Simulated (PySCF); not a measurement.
## Electronic structure of C₆H₅F₂N (SMILES CC#C[C@H]1N=C1C(F)F) in real space

The calculation's input:

```
{"job": {"kind": "nmr", "xc": "PBE0", "basis": "pcSseg-1", "pop": false}, "charge": 0, "multiplicity": 1}
C     -2.794500    -0.264400    -0.266800
C     -1.622400     0.320100     0.282500
C     -0.623000     0.816500     0.633600
C      0.703900     0.972600     1.179200
N      1.411200    -0.284600     1.541800
C      1.669900     0.238100     0.371600
C      2.465000    -0.176900    -0.769100
F      3.370100    -1.229900    -0.377200
F      1.607600    -0.600300    -1.779500
H     -2.664200    -1.367500    -0.076000
H     -3.702000     0.162700     0.210000
H     -2.918900    -0.220800    -1.327500
H      1.145200     1.869300     1.408200
H      3.400500     0.550600    -1.073300
```

Run with:

```sh
OMP_NUM_THREADS=1 python probes_run.py task.json out
```

Geometry: GFN2-xTB, MD frame at 250 fs, 600 K.

Computed with PBE0/pcSseg-1, SCF density, gas phase, non-relativistic (PySCF).

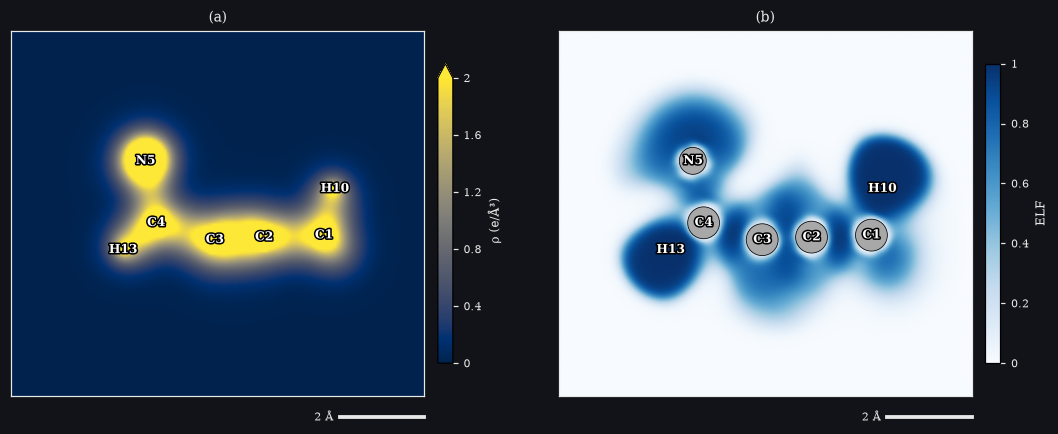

Figure 1. (a) electron density; (b) electron localisation function on the plane of atoms C3, C4 and N5. Grey discs cover the atomic cores in the ELF map.

**What does the map show?**

The plane passes through C, N and H nuclei. C–C (1.17 Å): ρ is about 2.9 e/Å³ halfway; the ELF peaks at about 0.80 between the atoms (a short, multiple covalent bond). C–H (1.03 Å): the density is about 2.3 e/Å³ at the midpoint; the ELF climbs to about 1 towards the hydrogen, as it does in any bond to H; a covalent bond by its length. C–N (1.49 Å): ρ is about 1.8 e/Å³ halfway; the ELF peaks at about 0.80 between the atoms (a shared electron pair). The ELF also peaks beside N5, away from the bonds: lone-pair regions.

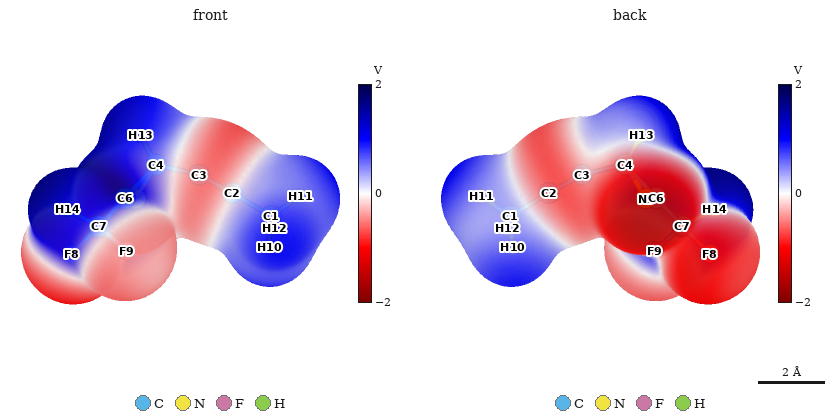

Figure 2. The electrostatic potential painted on the density surface at 0.002 e/bohr³, seen from the front and from behind; the colour scale runs from red (negative) to blue (positive).

**Describe the electrostatic potential map.**

The most negative region (about −1.6 V) lies over N5, the most positive (about +1.7 V) over C6, C7 and H14. N5 is a likely acceptor of a hydrogen bond.

**What dipole moment does the calculation give?**

Its dipole moment is 2.82 D.

Run time: the PBE0/pcSseg-1 NMR shielding run behind this (14 atoms in its input) took 93 s (wall time) on one thread (processor not recorded).
